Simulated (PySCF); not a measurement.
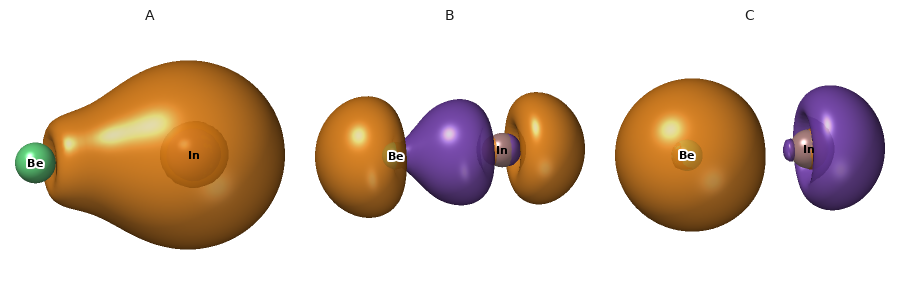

BeIn (charge +1). Three frontier orbitals, each drawn at the value that holds 80 % of its norm (orange and purple are the two phases), in no order; of a degenerate pair one member is drawn.

Core potentials replace the inner electrons of In.

The calculation used PBE0/cc-pVDZ(-PP), non-relativistic Hamiltonian with scalar-relativistic core potentials where named, at a bond length of 3.014 Å (PySCF).

Name the orbitals and rank them from lowest to highest energy.

Orbital A: σ, occupied, −15.14 eV; mainly on In (90 %).
Orbital C: σ, occupied, −11.51 eV; mainly on Be (75 %).
Orbital B: σ, empty, −7.33 eV; shared between the atoms (Be 55 %, In 45 %).
